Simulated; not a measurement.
The electronic bands computed for antimonene bilayer, AA'.

Method: plane-wave DFT, PBE-D3(BJ), built-in PAW. Settings: cutoff 420 eV, 12×12×1 k-mesh, smearing width 0.02585 eV, 2 layers, stack antimonene bilayer (AA'), PAW set soft 2. The program's warnings: xc potential rough in thin density. Semilocal functionals give gaps that are too small, and excitons are not included. Spin-orbit coupling is left out, which matters for the bands of elements this heavy.

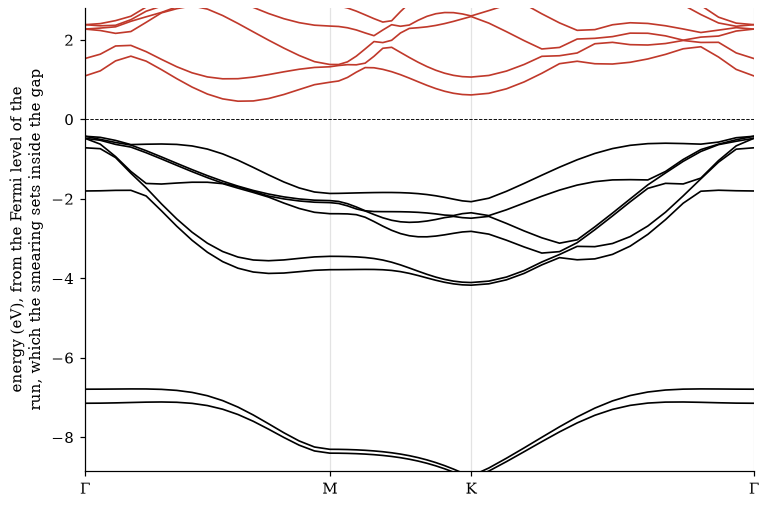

Electronic bands along the path; lines of filled and empty bands in two colours.

Question: Read off the main features.

The 60 valence electrons fill 30 bands exactly, which allows a gap. The path shows an indirect gap of 0.88 eV (valence top at Γ, conduction bottom between Γ and M). The least direct gap is 1.38 eV.

Measured cost of this study's runs, whether or not they are used above (PBE-D3(BJ), Sb, 4 atoms, k-mesh 12×12×1, cutoff 420 eV), all on 2 threads of Arm Neoverse N1, shared host:

| run | runs | wall time |
| --- | --- | --- |
| cell relaxation | 1 | 4.8 min |
| SCF, bands and DOS | 1 | 47 s |
| SCF and bands | 4 | 47 to 49 s each |

[Hosts, paths, dates, database ids (printed as entryN), source tags and the programs' standing remarks are cut or masked in the printed files.]

[Maps of the electrostatic potential energy from the program leave out the sawtooth potential of an applied field or a dipole correction, so their vacuum need not be flat; planar profiles and work functions include it.]
